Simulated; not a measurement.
H2OSTe

```xyz
5

O    -1.3257   -1.1160   -0.1416
S    -0.5989   -0.0890    0.9126
Te    0.8439    1.3347   -0.2482
H    -1.2799   -0.7083   -1.0221
H    -1.6629    0.7246    1.1264
```

Geometry: PBE0-D4/def2-TZVP; core potentials replace the inner electrons of Te.

These are results of an electronic-structure code, RKS PBE0-D4/def2-TZVPP, not measurements.

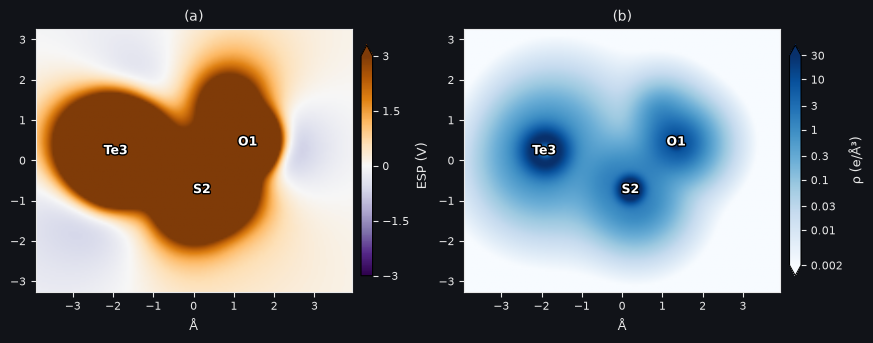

Figure 1. (a) electrostatic potential; (b) electron density on the plane of atoms O1, S2 and Te3.

Q: What do the fields say about this system?

A:
- The plane passes through O, S and Te nuclei.
- S–O (1.64 Å): ρ is about 1.5 e/Å³ halfway.
- Te–S (2.34 Å): the density is about 0.69 e/Å³ at the midpoint.
- In this plane, outside the dense part of the molecule, the potential is most negative (−0.7 V) near O1.

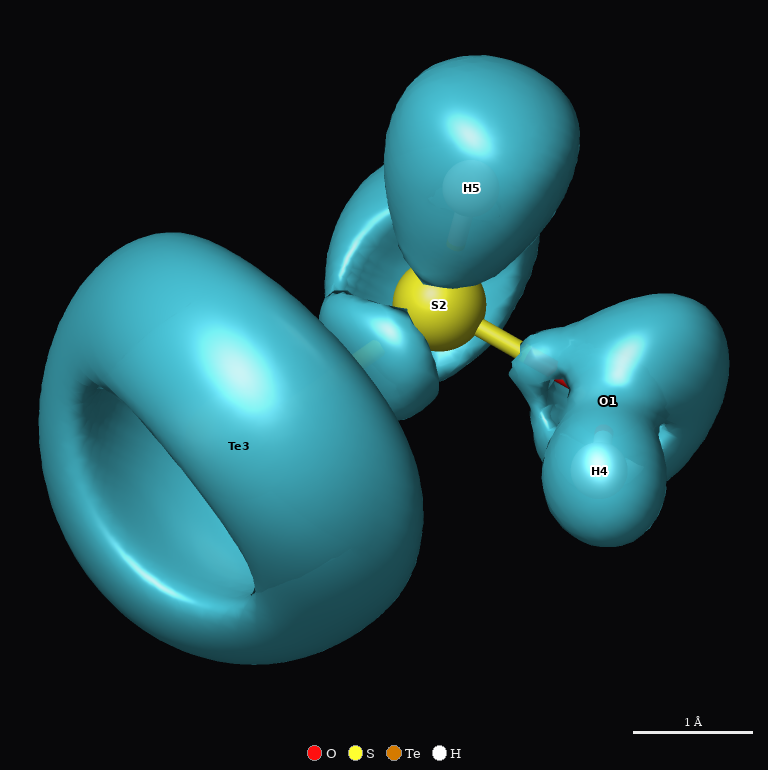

Figure 2. Isosurface of the ELF at 0.75 (cyan), seen at a tilt. Only the valence region is drawn (cores and ρ < 0.01 e/Å³ removed).

Q: Where are the electrons localised?

A: The ELF exceeds this value in one region wrapped around Te (its valence shell), one joined region spread over several atoms (H, O), in which their bonds and any lone pairs are merged and one joined region spread over several atoms (H, S), in which their bonds and any lone pairs are merged.


S–O (1.64 Å): the ELF peaks at about 0.80 between the atoms (a shared but strongly polarised pair). Te–S (2.34 Å): the ELF peaks at about 0.90 between the atoms: localised, covalent bonding.

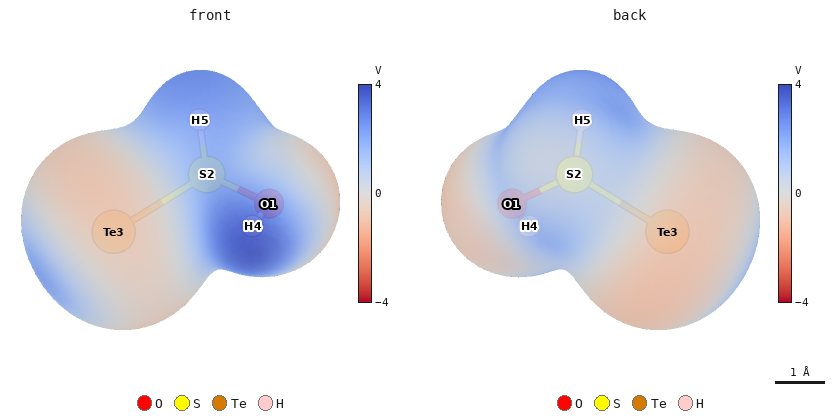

Figure 3. The electrostatic potential painted on the density surface at 0.004 e/bohr³, seen from the front and from behind; red is negative and blue positive.

Q: Describe the electrostatic potential map.

A: The most negative region (about −1.0 V, or −23 kcal/mol for a unit charge) lies over Te3, the most positive (about +3.7 V, or +85 kcal/mol for a unit charge) over H4.

Time and hardware: the PBE0-D4/def2-TZVPP run behind this (5 atoms in its input) took 2.2 s on 2 threads of Arm Neoverse V2. Launch command: `dft run in.yaml --threads 2 --pin off --events-out ev --progress --plain --max-ram 4352MiB`. The host was shared with other jobs. The program was a development build.
